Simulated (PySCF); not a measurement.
## Run report: SiH$_{2}$Cl$_{2}$, frequency calculation

The run: frequency calculation of SiH$_{2}$Cl$_{2}$. Method and program: RKS PBE0-D4/def2-TZVP, density fitting (PySCF 2.14.0).

The geometry comes from this level: PBE0-D4/def2-TZVP.

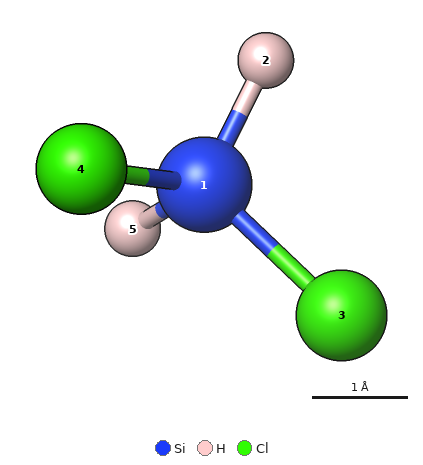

**Figure 1.** The structure as given in the input (ball-and-stick view, seen at a tilt; atoms are numbered from 1 in the order of the input).

## Input
```python
import json, numpy as np
from pyscf import gto, scf, dft, mp, cc
EV, BOHR = 27.211386245988, 0.529177210903
mol = gto.M(atom="""
Si -0.380645 -0.686052 -0.782184
H 1.022719 -1.026157 -0.478947
Cl -1.070522 -1.985441 -2.195962
Cl -1.475171 -0.866783 0.929873
H -0.536335 0.688882 -1.294479
""", basis="def2-tzvp", charge=0, spin=0, max_memory=8670, verbose=0)
def mean_field(mol, dm=None):
    mf = dft.RKS(mol, xc="pbe0").density_fit()
    mf.conv_tol = 1e-9; mf.grids.level = 4
    mf.kernel(dm0=dm)
    if not mf.converged: mf = mf.newton().run(mf.mo_coeff, mf.mo_occ)
    assert mf.converged
    return mf
def d4(mol):
    from pyscf.dispersion.dftd4 import DFTD4Dispersion
    real = gto.M(atom=[(mol.atom_pure_symbol(i), mol.atom_coord(i)) for i in range(5)], unit='B', charge=mol.charge, spin=None, basis='def2-svp', verbose=0)
    r = DFTD4Dispersion(real, xc="pbe0", atm=True).get_dispersion(grad=True); return r["energy"], r["gradient"]
def energy_and_gradient(mol, dm=None):
    mf = mean_field(mol, dm); e, g = d4(mol)
    return mf, (mf.e_tot + e) * EV, (mf.nuc_grad_method().kernel()[:5] + g) * EV / BOHR
out = {}
from pyscf.hessian import thermo
mf = mean_field(mol); n = mol.natm; h = mf.Hessian().kernel(); x0 = mol.atom_coords()
for i in range(n):
    for a in range(3):
        g = []
        for s in (1, -1):
            x = x0.copy(); x[i, a] += s * 0.005; g.append(d4(mol.set_geom_(x, unit='B', inplace=False))[1])
        h[i, :, a, :] += (g[0] - g[1]) / 0.01
for i in range(n): h[i, i] -= h[i].sum(0)  # translational sum rule: the analytic Hessian lacks the grid's response
w = thermo.harmonic_analysis(mol, h, imaginary_freq=False)['freq_wavenumber']; r = w[w > 0] * 1.239842e-4; T = [298.15, 498.15, 698.15, 898.15]
print("Vibrations: " + " ".join(f"{a:.2f}" for a in w) + f" cm⁻¹, zero-point energy {r.sum() / 2:.6f} eV")
A = [r.sum() / 2 + 8.617333e-5 * t * np.log(1 - np.exp(-r / 8.617333e-5 / t)).sum() for t in T]
out.update(energy=(mf.e_tot + d4(mol)[0]) * EV, converged=True, hessian=(h.transpose(0, 2, 1, 3).reshape(3 * n, -1) * EV / BOHR**2).round(5).tolist(), temperatures=T, free_energy=A)
out['s2'] = mf.spin_square()[0]; out['nelec'] = mol.nelec
print(f"Total energy {out['energy']:.6f} eV, <S^2> {out['s2']:.4f}")
json.dump(out, open("out.json", "w"), default=float)
```

Run on 4 threads of Intel Xeon, 54 GiB of memory available, shared host.

Launched with:
```bash
OMP_NUM_THREADS=4 python run.py
```

## The program's output
```
Vibrations: 185.41 529.36 591.90 593.50 706.51 870.27 949.93 2267.76 2282.20 cm⁻¹, zero-point energy 0.556493 eV
Total energy -32947.753262 eV, <S^2> 0.0000
```

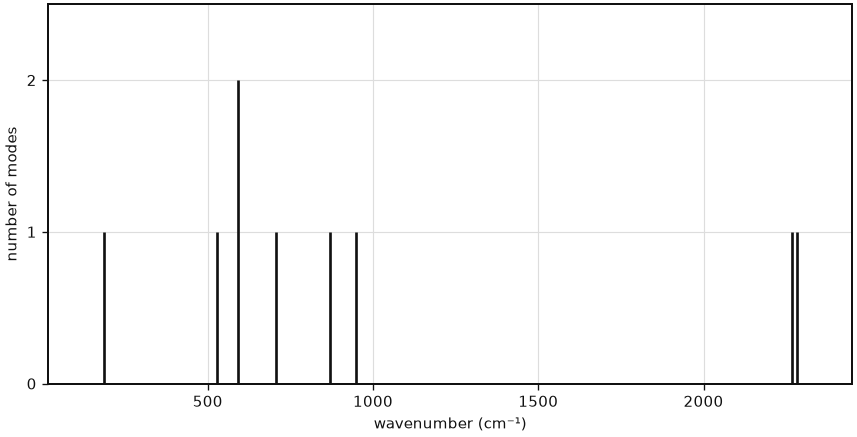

**Figure 2.** Harmonic vibrational wavenumbers from the force constants; neighbouring modes closer than 10 cm⁻¹ are counted in one stick. 9 modes from 185 to 2282 cm⁻¹, none imaginary.

## Key numbers

- outcome: converged
- total energy: −32947.7533 eV
- wall time: 48 s (CPU time 2.4 min)
- peak memory: 1.6 GiB
